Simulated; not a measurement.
# States layer by layer in O/Pb(111)

The density of states of O/Pb(111), projected onto the atoms of each layer (PBE, 5 × 5 k-points in the plane). Symbols along the top name the layers, the dashed line is the Fermi level. The brightest or darkest 1 % of values share one colour.

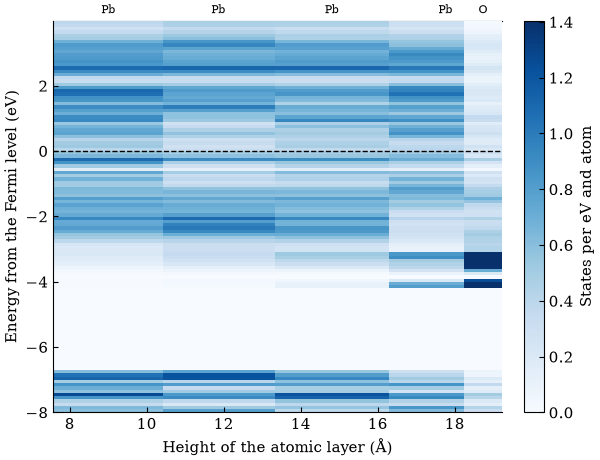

The filled O states in this window gather around −3.3 eV: 53 % of them lie within 0.75 eV of it. Within 1 eV of the Fermi level the Pb layer at 9.0 Å has the most states, 0.62 per eV and atom, and the O layer at 18.7 Å (one atom a cell, where full layers have four) the fewest, 0.24. There is one O atom to 42.4 Å² of surface. O sits on the upper face alone, in hcp hollows; whether it would rather sit elsewhere isn't told here. The lower face is bare. Spin–orbit coupling is left out.

Values given without a source come from calculations.

Run time: 2.4 min on 4 threads of Arm Neoverse V2, shared host (relaxation of atoms and DOS, PBE, Pb16O, 17 atoms, k-mesh 5×5×1, cutoff 420 eV).
